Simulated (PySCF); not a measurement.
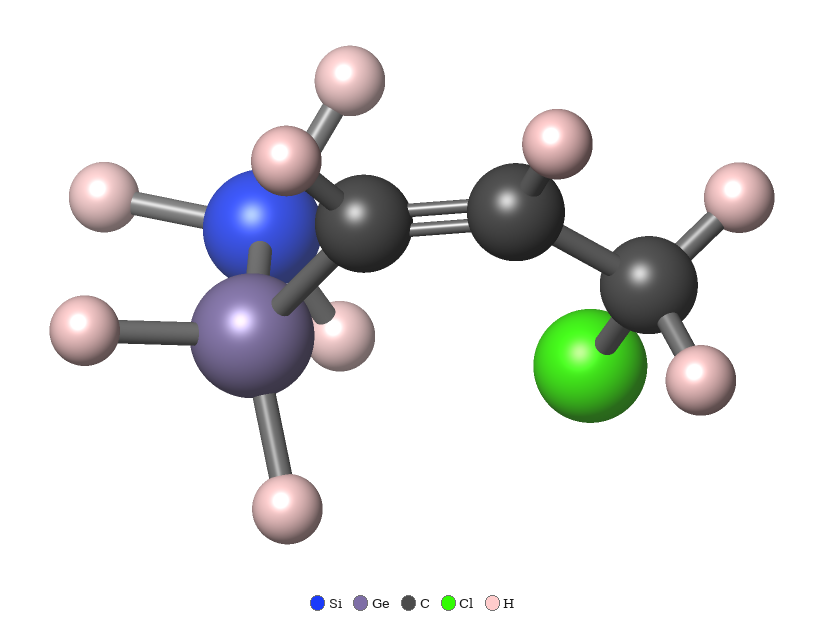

Rendered structure (ball-and-stick style). Multiple sticks mark multiple bonds (one Kekulé form).

The computed structure is the end point of a GFN2-xTB optimisation. No frequency run is at hand to confirm it as a minimum.

Which formula does it have?

C₃H₉ClGeSi, 15 atoms: 3 carbon, 9 hydrogen, 1 chlorine, 1 germanium and 1 silicon.

Count the bonded pairs by element.

4 C–H, 3 Si–H, 2 C–C, 2 Ge–H, 1 Ge–Si, 1 C–Ge, 1 C–Cl.

Which point group does it belong to?

C1.

More results for the same structure follow; atom numbers are the same in all pictures, views and colours differ.

### Spin–spin coupling

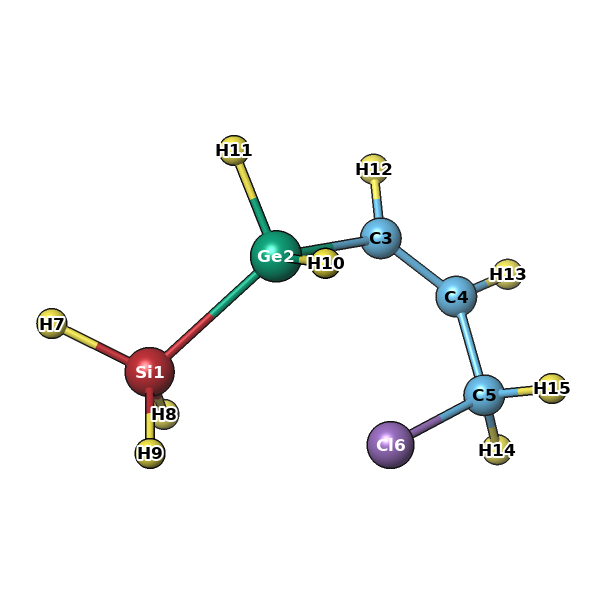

No frequency run is at hand to confirm it as a minimum. Method: B3LYP/pcJ-1 (pcSseg-1 on Ge) indirect spin-spin coupling, non-relativistic, gas phase (PySCF 2.14.0). Isotopes: 13C, 1H, 29Si.

Give the spin–spin coupling constants of these pairs, with the number of bonds between them: Si1/H7, Si1/H9, Si1/C3, Si1/C4, Si1/H12.

| pair | bonds apart | J (Hz) |
| --- | --- | --- |
| Si1, H7 | 1 | −201.2 |
| Si1, H9 | 1 | −212.7 |
| Si1, C3 | 2 | −1.6 |
| Si1, C4 | 3 | −1.5 |
| Si1, H12 | 3 | −2.3 |

### Dipole moment

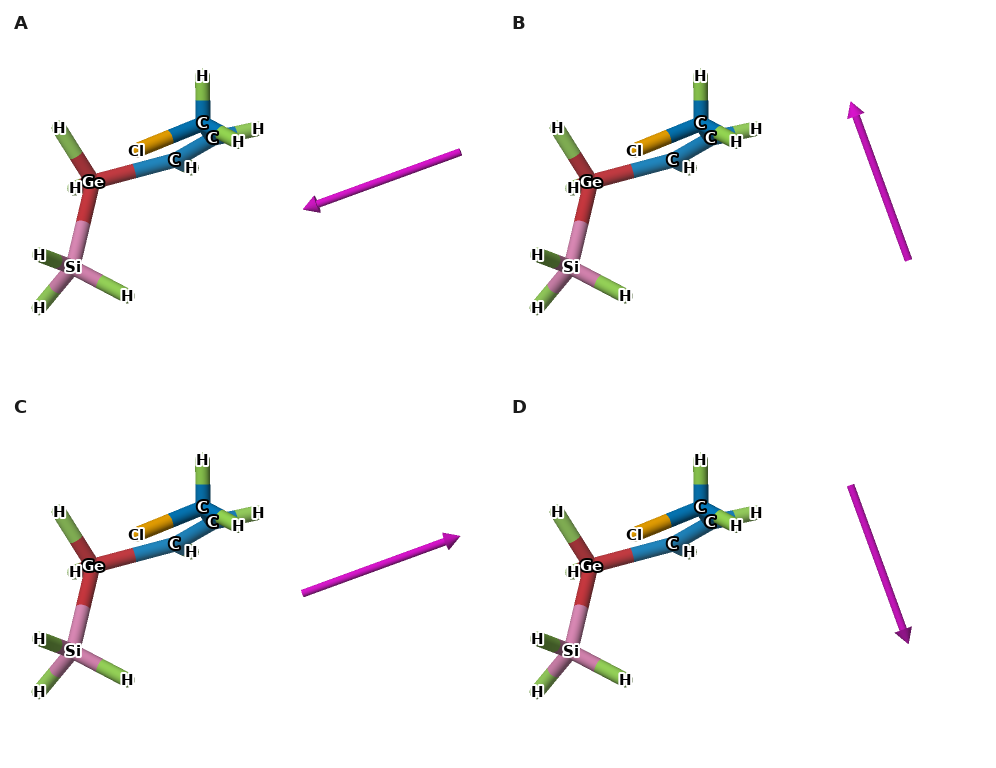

The same molecule four times, each with an arrow. No frequency run is at hand to confirm it as a minimum. Properties computed with B3LYP/pcJ-1 (pcSseg-1 on Ge), gas phase (PySCF 2.14.0).

Which arrow points along the dipole moment, from the negative to the positive end?

C. The dipole moment is 2.46 D.

### Quadrupole coupling

No frequency run is at hand to confirm it as a minimum. Electric field gradients from the ground-state density, B3LYP/pcJ-1 (pcSseg-1 on Ge) (PySCF 2.14.0), non-relativistic apart from any core potentials.

Give the largest field-gradient component, the quadrupole coupling constant and the asymmetry for 73Ge at Ge2 (Q = −196 mb), 35Cl at Cl6 (Q = −81.7 mb).

| atom | V_zz (a.u.) | e²qQ/h (MHz) | η |
| --- | --- | --- | --- |
| Ge2 | 0.484 | −22.3 | 0.74 |
| Cl6 | 3.783 | −72.6 | 0.08 |

The geometry is semi-empirical. Around Ge, Si such bond lengths and angles can be off by a tenth of an ångström or more and by several degrees, and values that hang on the shape move with them.

Cost: the PySCF run behind this (15 atoms in its input) needed 2.9 min on one thread of Arm Neoverse N1, with a peak memory of 1.1 GiB. The host was shared with other jobs, which can slow a run.
